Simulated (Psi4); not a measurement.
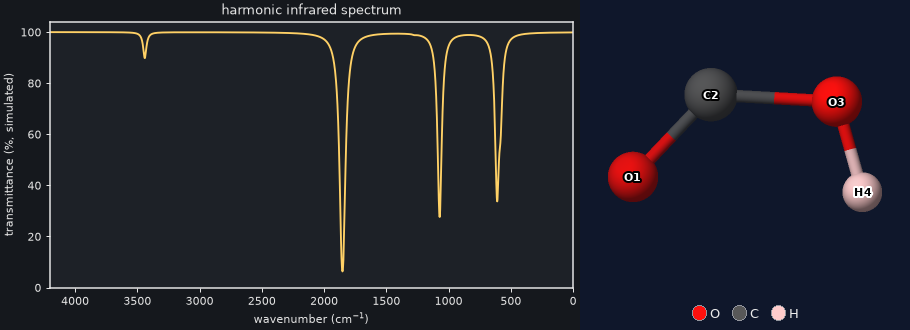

Infrared spectrum of CHO₂, SMILES O=[C]O, doublet. Unscaled harmonic wavenumbers and double-harmonic intensities, TPSS/def2-SVP in Psi4 1.11, at a geometry relaxed at this level, isolated molecule. Lorentzian lines of 30 cm⁻¹ full width. Close modes add up in the curve.

Which is the highest mode?

3440.3 cm⁻¹ (11.0 km/mol).

Which lines are the most intense?

1852.4 cm⁻¹ (282.1 km/mol), 1072.2 cm⁻¹ (131.4 km/mol) and 610.3 cm⁻¹ (103.4 km/mol).

List the modes.

| cm⁻¹ | km/mol |
| --- | --- |
| 582.8 | 32.4 |
| 610.3 | 103.4 |
| 1072.2 | 131.4 |
| 1272.2 | 0.3 |
| 1852.4 | 282.1 |
| 3440.3 | 11.0 |

Note: double-zeta basis.

The Psi4 run behind this (4 atoms in its input) took 2.5 min on one thread of Intel Xeon Platinum 8488C (Sapphire Rapids). Command: `psi4 -i calc.in -o calc.out -n 1`. The host was shared, so the time is rough.
